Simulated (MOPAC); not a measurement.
**C3H7NSi (SMILES C=C1[SiH2]N1C): PM7-**

Aim: a geometry optimisation of C3H7NSi. 

The results are computed with MOPAC 23.2.5.

8 further runs of the same task are left out: 2 that didn't finish, 6 set aside as unsound or not needed.

### 1 Starting point

C3H7NSi: 12 atoms, total charge 0, spin state singlet. As SMILES, `C=C1[SiH2]N1C`. All atoms were displaced at random from a relaxed shape. The run starts from this shape.

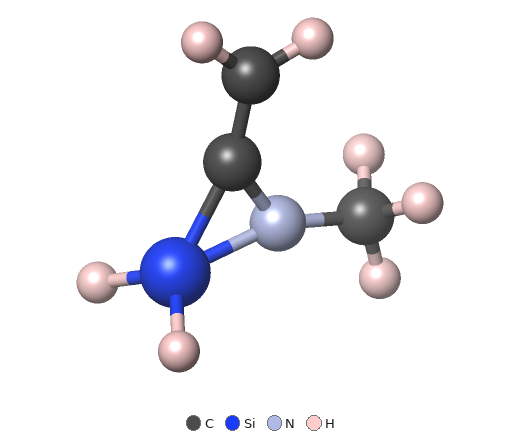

Viewed from a chosen angle; carbon dark grey, silicon blue, nitrogen light blue, hydrogen pink.

### 2 A geometry optimisation at PM7-

calc.mop

```
pm7- gnorm=0.05 disp bonds gradients cycles=300 aux(precision=9) threads=1
C3H7NSi optimise

C      0.386823     0.807905     1.753619
C      0.092272    -0.174320     0.881909
Si    -0.343177    -1.780347     0.175331
N     -0.097646    -0.220998    -0.480482
C     -0.008450     0.792639    -1.483875
H      0.556156     1.813753     1.445895
H      0.483607     0.568657     2.798635
H     -1.706758    -2.337611     0.234169
H      0.677418    -2.829222    -0.084462
H      0.980196     1.264251    -1.477411
H     -0.731413     1.606251    -1.253803
H     -0.216985     0.398644    -2.465127
```

Started as:

```console
$ mopac calc.mop
```

calc.out:

```text
MOPAC v23.2.5
PM7- CALCULATION RESULTS
[...]
 *  GNORM      - EXIT WHEN GRADIENT NORM DROPS BELOW 0.050
[...]
           Empirical Formula: C3 H7 N Si  =    12 atoms
      MOLECULAR POINT GROUP   :   Cs
[...]
 CYCLE:     1 TIME:   0.004 TIME LEFT:  2.00D  GRAD.:    72.623 HEAT:  34.92425
[...]
 CYCLE:    97 TIME:   0.004 TIME LEFT:  2.00D  GRAD.:     0.416 HEAT:  26.56422
[...]
     SCF FIELD WAS ACHIEVED
[...]
                              SUM =         26.55979 KCAL/MOL = FINAL HEAT OF FORMATION
          TOTAL ENERGY            =       -749.72638 EV
          ELECTRONIC ENERGY       =      -2723.63233 EV
          CORE-CORE REPULSION     =       1973.90595 EV
          COSMO AREA              =        136.10 SQUARE ANGSTROMS
          COSMO VOLUME            =        128.57 CUBIC ANGSTROMS
          GRADIENT NORM           =          0.41583          =       0.12004 PER ATOM
          IONIZATION POTENTIAL    =          8.892493 EV
          HOMO LUMO ENERGIES (EV) =         -8.892 -0.293
          NO. OF FILLED LEVELS    =         14
          MOLECULAR WEIGHT        =         85.1805         POINT GROUP:  C1
[...]
              NET ATOMIC CHARGES AND DIPOLE CONTRIBUTIONS
  ATOM NO.   TYPE          CHARGE      No. of ELECS.   s-Pop       p-Pop       d-Pop
    1          C          -0.376220        4.3762     1.07856     3.29766
    2          C           0.057788        3.9422     1.08570     2.85651
    3         Si           0.069187        3.9308     0.84111     2.91349     0.17621
    4          N          -0.393485        5.3935     1.65852     3.73496
    5          C          -0.244022        4.2440     1.05835     3.18567
    6          H           0.163724        0.8363     0.83628
    7          H           0.165004        0.8350     0.83500
    8          H           0.048473        0.9515     0.95153
    9          H           0.058999        0.9410     0.94100
   10          H           0.161089        0.8389     0.83891
   11          H           0.136619        0.8634     0.86338
   12          H           0.152846        0.8472     0.84715
 DIPOLE           X         Y         Z       TOTAL
 POINT-CHG.    -1.202     0.307    -0.469     1.327
 HYBRID        -0.057     0.707    -0.257     0.755
 SUM           -1.259     1.015    -0.726     1.773
[...]
 * JOB ENDED NORMALLY *
[...]
```

It took 0.2 s on 1 thread of Intel Xeon 6975P-C (Granite Rapids), shared host.

The path in brief:

```
step  energy from the first frame kept (eV)  largest force (eV/Å)
   0                                 0.0000                1.8106
   4                                -0.1072                1.1228
   8                                -0.1287                0.4207
  12                                -0.1434                0.2305
  16                                -0.1487                0.1018
  20                                -0.1511                0.0154
  24                                -0.1512                0.0093
  28                                -0.1513                0.0165
  32                                -0.1655                0.2601
  36                                -0.1753                0.2922
  40                                -0.2129                0.3285
  44                                -0.3035                0.3803
  48                                -0.3506                0.2304
  52                                -0.3596                0.0278
  56                                -0.3601                0.0284
  60                                -0.3606                0.0242
  64                                -0.3618                0.0472
  68                                -0.3625                0.0130
  72                                -0.3625                0.0117
  76                                -0.3625                0.0113
  80                                -0.3625                0.0102
  84                                -0.3625                0.0104
  88                                -0.3625                0.0103
  92                                -0.3625                0.0106
  96                                -0.3625                0.0104
```

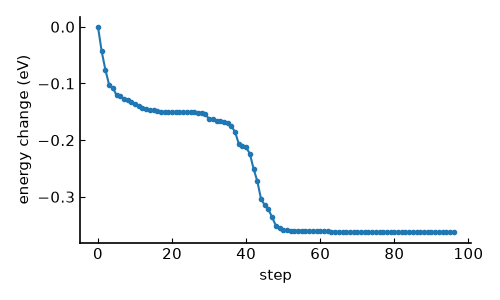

Energy along the run.

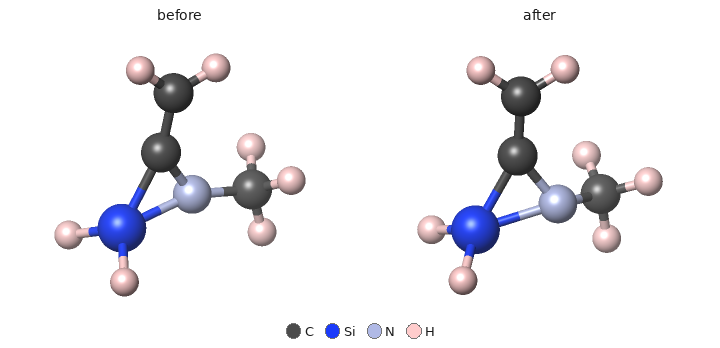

Before and after, at one scale.

After the run. Bond lengths: C1–C2 1.327 Å, C2–Si3 1.816 Å, C2–N4 1.402 Å, Si3–N4 1.809 Å, N4–C5 1.463 Å, C1–H6 1.081 Å, C1–H7 1.079 Å, Si3–H8 1.447 Å, Si3–H9 1.445 Å, C5–H10 1.112 Å, C5–H11 1.103 Å, C5–H12 1.105 Å. Some angles: C1–C2–Si3 153.1°, C1–C2–N4 139.7°, Si3–C2–N4 67.0°, C2–Si3–N4 45.5°, C2–N4–Si3 67.5°, C2–N4–C5 122.5°, Si3–N4–C5 132.9°, C2–C1–H6 122.9°, C2–C1–H7 124.1°, C2–Si3–H8 117.4°.

### 3 Results

Level: PM7-.

| quantity | value |
| --- | --- |
| total energy at the end | -27.55194 Eh |
| dipole moment | 1.77 D |
| HOMO energy | -8.89 eV |
| LUMO energy | -0.29 eV |
| HOMO–LUMO gap | 8.60 eV |
| heat of formation | 26.6 kcal/mol |

**Reading.** At the final geometry: Bond lengths: C1–C2 1.327 Å, C2–Si3 1.816 Å, C2–N4 1.402 Å, Si3–N4 1.809 Å, N4–C5 1.463 Å, C1–H6 1.081 Å, C1–H7 1.079 Å, Si3–H8 1.447 Å, Si3–H9 1.445 Å, C5–H10 1.112 Å, C5–H11 1.103 Å, C5–H12 1.105 Å. Some angles: C1–C2–Si3 153.1°, C1–C2–N4 139.7°, Si3–C2–N4 67.0°, C2–Si3–N4 45.5°, C2–N4–Si3 67.5°, C2–N4–C5 122.5°, Si3–N4–C5 132.9°, C2–C1–H6 122.9°, C2–C1–H7 124.1°, C2–Si3–H8 117.4°. The optimisation took 96 steps and changed the energy by -0.363 eV.
